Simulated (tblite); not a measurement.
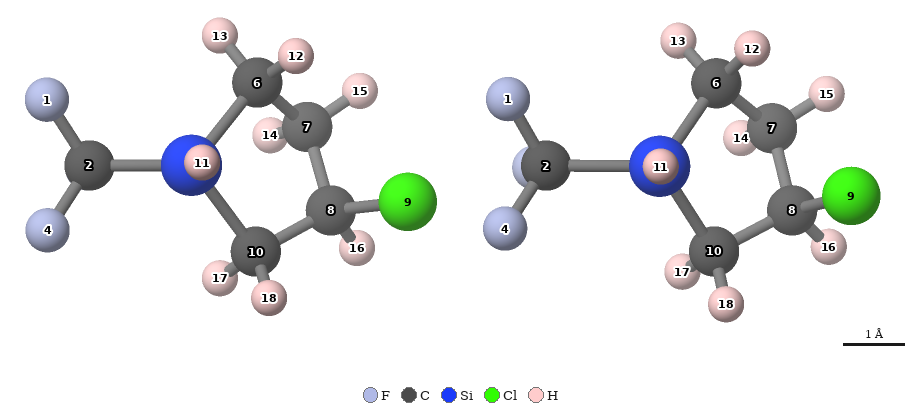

Two geometries of C5H8ClF3Si, drawn at one scale. One is the start of a relaxation, the other its converged end. The picture is a ball-and-stick view, seen from a free direction.

All numbers below come from GFN2-xTB geometry optimisation, gas phase in tblite. 

> Which of the two is the end point?

The right one is the relaxed one. The energy falls by 42.4 kJ/mol in 87 geometry steps. The Cl atom moves most after the best rigid fit: 0.39 Å. By element the largest moves are Cl 0.39 Å, H 0.30 Å, F 0.26 Å, C 0.14 Å, Si 0.14 Å. Some distances before and after: Cl–Si 3.646 → 3.227 Å, C–Si 1.805 → 1.951 Å, C–Si 1.943 → 1.902 Å, H–Si 1.501 → 1.460 Å. Among the angles between lasting bonds that change: C–Si–H 116.8° → 105.4°, C–Si–H 109.2° → 118.5°, C–Si–H 110.2° → 117.5°.

Run time: the GFN2-xTB geometry optimisation behind this (18 atoms in its input) needed 1.4 s of wall time on one thread of Arm Neoverse N1, with a peak memory of 0.18 GiB. The host was shared, so the time is rough.
